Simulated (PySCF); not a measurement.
## Electronic structure of C₂H₉NO₂Si₂ in real space

```xyz
16

C     3.0558   -0.0387    0.4422
C     1.7084   -0.0609   -0.1976
O     1.1396    0.9895   -0.5797
O     1.0661   -1.1180   -0.3710
Si   -0.4196   -0.0440   -1.1679
Si   -1.6886    0.2770    0.7040
N    -3.2938   -0.0221    0.1562
H     3.7288    0.5824   -0.1448
H     2.9656    0.4054    1.4328
H     3.4455   -1.0488    0.5295
H    -0.5023    0.9573   -2.2453
H    -0.6643   -1.2743   -1.9498
H    -1.7526    1.6520    1.2189
H    -1.2742   -0.5312    1.8770
H    -4.0644    0.1553    0.7793
H    -3.4858   -0.8445   -0.3918
```

Geometry: GFN2-xTB.

Computed with PBE0/pcSseg-1, SCF density, gas phase, non-relativistic in PySCF.

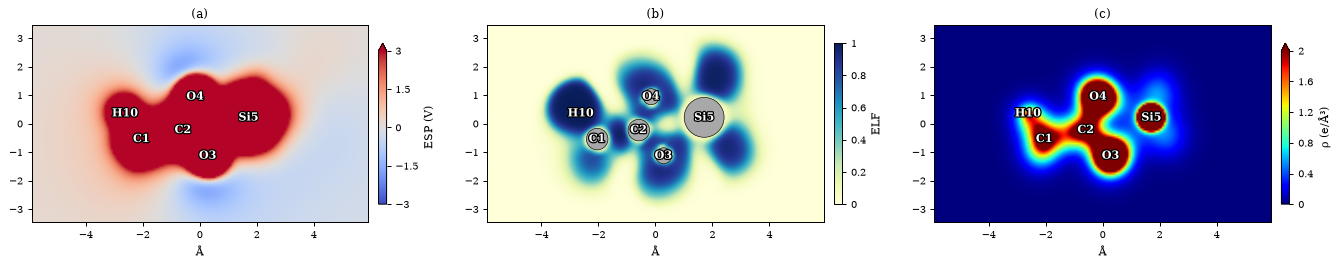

Figure 1. (a) electrostatic potential; (b) electron localisation function; (c) electron density on the plane of atoms C2, O4 and Si5. Grey discs cover the atomic cores in the ELF map.

Interpret the plot.

- Atoms in the plane: C, O, Si and H.
- C–O (1.25 Å): ρ is about 3.1 e/Å³ halfway; the ELF peaks at about 0.85 between the atoms (a short, strongly polar bond).
- C–C (1.49 Å): ρ is about 1.8 e/Å³ halfway; the ELF peaks at about 0.95 between the atoms: localised, covalent bonding.
- Si–O (1.96 Å): ρ is about 0.59 e/Å³ halfway, with its minimum of 0.46 e/Å³ about 0.8 Å from Si; the ELF peaks at about 0.85 in the valence shell of O, 0.6 Å from its nucleus, and is about 0.65 at the midpoint.
- C–H (1.09 Å): ρ is about 2 e/Å³ halfway; the ELF climbs to about 1 towards the hydrogen, as it does in any bond to H (a covalent bond by its length).
- The ELF also peaks beside O3 and O4, away from the bonds: lone-pair regions.
- In this plane, outside the dense part of the molecule, the potential is most negative (−1.6 V) near O4.

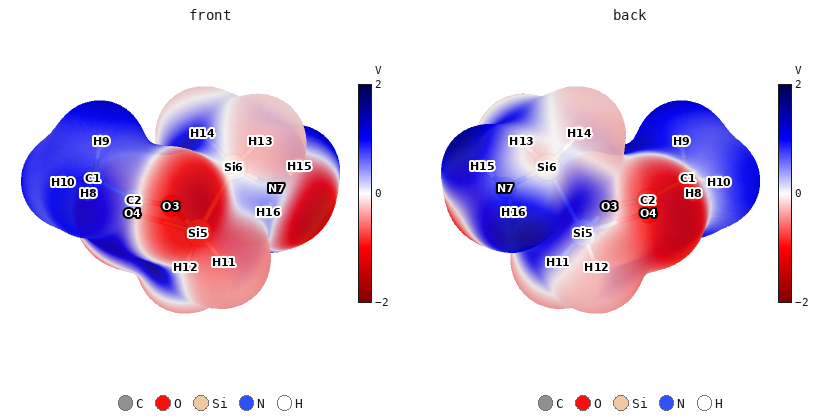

Figure 2. The molecular electrostatic potential painted on the density surface at 0.002 e/bohr³, seen from the front and from behind; red is negative and blue positive.

Describe the electrostatic potential map.

The most negative region (about −1.4 V) lies over N7, the most positive (about +1.5 V) over Si5, H15 and H16. N7 is a likely acceptor of a hydrogen bond.

Cost: the PBE0/pcSseg-1 NMR shielding run behind this (16 atoms in its input) took 23 s of wall time on one thread of Arm Neoverse V2, with a peak memory of 0.85 GiB. The host was shared, so the time is rough.
